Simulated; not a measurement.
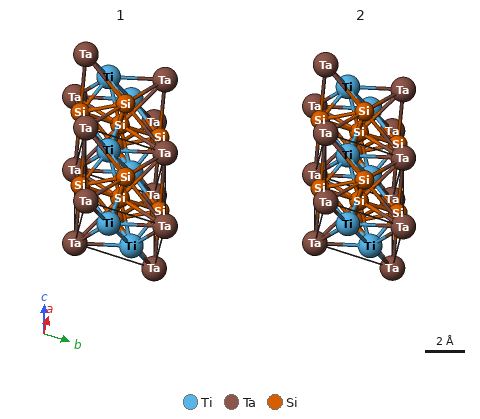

Two geometries of crystalline TaTi2Si3 (a generated structure, set up in P6/mmm) (coarse preliminary run), drawn at one scale. One is the start of a relaxation, the other its converged end. Style: ball-and-stick. Shown: the cell of the calculation, repeated 1 × 1 × 2 with one cell outlined, from a free direction.

These are results of an electronic-structure code, DFT PBE, scalar-relativistic, plane waves, PAW, not measurements. (plane-wave cutoff 420 eV; k-point mesh 6 × 6 × 4; occupations gaussian; smearing width 0.1 eV; no spin polarisation; cell and atoms relaxed; force threshold 0.04 eV/Å; at most 70 steps)

Which one is relaxed?

Answer. Structure 1 is the relaxed one. No atom moves by more than 0.005 Å relative to the cell. The drawn cell changes as follows: a = b 4.975 → 5.081 Å (+2.1 %), c 3.922 → 4.194 Å (+6.9 %); the volume changes by +11.5 %. Near-neighbour distances that change, for instance: Si–Ti 2.431 → 2.559 Å, Si–Ta 3.167 → 3.294 Å, Ti–Ti 2.872 → 2.933 Å, Ta–Ti 2.872 → 2.933 Å. The space group stays P6/mmm (No. 191). After 3 accepted moves (4 points after the start) the energy has fallen by 116 meV per atom. All forces vanish by symmetry, so only the cell relaxes. Pressure: 21.04 GPa at the start and 0.07 GPa at the end. At 1 point the geometry stayed and the basis and grid were re-selected for the new cell (energy shift of 0.6 meV per atom at most each time). Cost: 23 s on 1 thread of Arm Neoverse V1, with other jobs on the host, peak memory 0.39 GiB.

Limits of the set-up: the k-point mesh may be coarse for a cell with partly filled bands.
